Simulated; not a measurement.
**H₄OSSi···H₂O: density, localisation and related maps**

Input file:

```
crystal:
  periodic: [false, false, false]
  atoms:
    - { symbol: Si, position_ang: [0.250439, 0.636259, -0.382879] }
    - { symbol: O, position_ang: [0.536958, -0.827895, 2.098918] }
    - { symbol: H, position_ang: [-0.380244, -1.08908, 2.318198] }
    - { symbol: O, position_ang: [1.357397, -0.602881, -0.414703] }
    - { symbol: H, position_ang: [1.29184, -1.066882, 0.458552] }
    - { symbol: H, position_ang: [0.262577, 1.187857, -1.771906] }
    - { symbol: H, position_ang: [-1.151844, 0.29277, 0.03143] }
    - { symbol: S, position_ang: [0.70659, 2.266983, 0.973429] }
    - { symbol: H, position_ang: [2.039647, 2.334581, 0.675539] }
    - { symbol: H, position_ang: [0.619941, 0.110988, 2.417422] }
basis:
  gaussian: { orbitals: "6-31G*" }
hamiltonian:
  xc: pbe
  dispersion: d4
relax:
  f_tol: 0.03
  max_steps: 50
output:
  orbitals: {}
```

Launched as:

```sh
dft run input.yaml --threads 1 --pin off --max-ram 2048MiB --backend cpu --events-out ev --progress --plain --runs-dir out
```

The fields are those of the run's last geometry, not of the input's.

All numbers below come from an electronic-structure code, RKS PBE-D4/6-31G*.

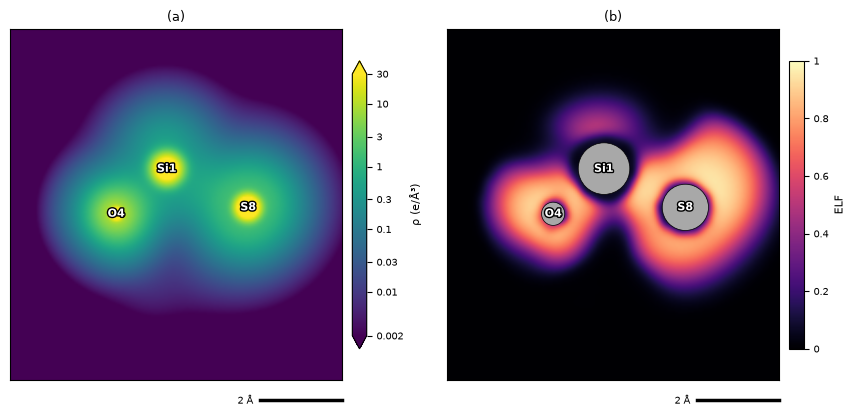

Figure 1. (a) total electron density; (b) electron localisation function on the plane of atoms O4, Si1 and S8. Grey discs cover the atomic cores in the ELF map.

**What does the map show?**

The plane passes through Si, O and S nuclei. Si–O (1.65 Å): ρ is about 1.1 e/Å³ halfway; the ELF peaks at about 0.85 between the atoms, as expected for a polar covalent bond. Si–S (2.19 Å): ρ is about 0.76 e/Å³ halfway; the ELF peaks at about 0.90 between the atoms: a shared electron pair. The ELF also peaks beside O4 and S8, away from the bonds: lone-pair regions.

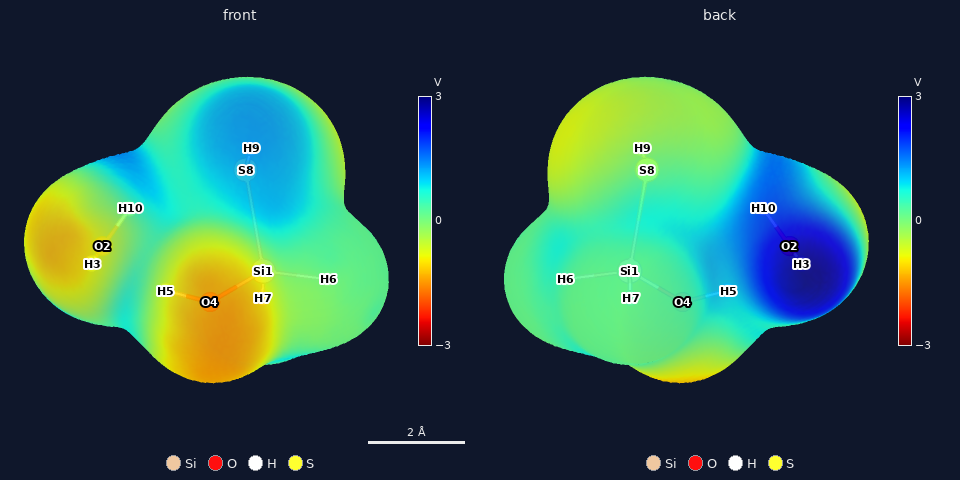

Figure 2. The electrostatic potential painted on the density surface at 0.002 e/bohr³, seen from the front and from behind; the colour scale runs from red (negative) to blue (positive).

**Describe the electrostatic potential map.**

The most negative region (about −1.5 V, or −35 kcal/mol for a unit charge) lies over O4, the most positive (about +2.8 V, or +65 kcal/mol for a unit charge) over H3. O4 is a likely acceptor of a hydrogen bond.

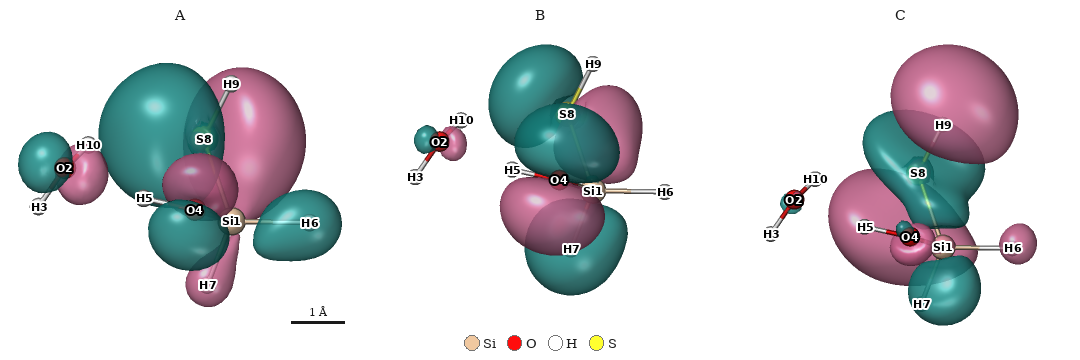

Figure 3. Three frontier orbitals at ±0.08 Å⁻³ᐟ² (teal and pink are the two phases), in no order.

**Order the three orbitals by energy and name them.**

B is the HOMO−1 (−6.97 eV). Its weight (Hirshfeld) is mainly on O4 (about 55 %), S8 (about 20 %) and H7 (about 10 %); largely a combination of lone pairs on O4 and S8. A is the HOMO (−6.45 eV). Its weight (Hirshfeld) is mainly on S8 (about 70 %) and O4 (about 10 %); largely a lone pair of S8. C is the LUMO (−0.28 eV). Its weight (Hirshfeld) is mainly on S8 (about 45 %), H9 (about 35 %) and Si1 (about 15 %).

**What is the HOMO–LUMO gap?**

6.17 eV between the orbital energies.

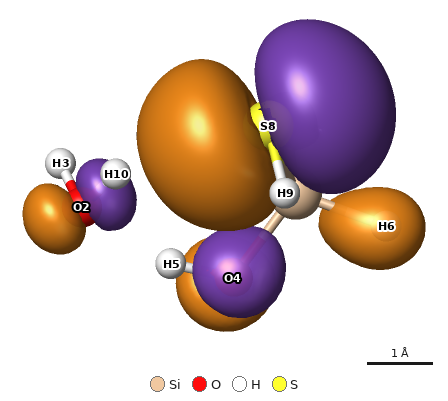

Figure 4. The HOMO at ±0.08 Å⁻³ᐟ² (orange and purple are the two phases), seen from one side.

**Describe this orbital and give its energy.**

Its weight (Hirshfeld) is mainly on S8 (about 70 %) and O4 (about 10 %); largely a lone pair of S8. Its energy is −6.45 eV.

The PBE-D4/6-31G* relaxation behind this (10 atoms in its input) needed 20 s of wall time on one thread of Intel Xeon 6975P-C (Granite Rapids), with a peak memory of 0.14 GiB. The host was shared, so the time is rough. The program was a development build.
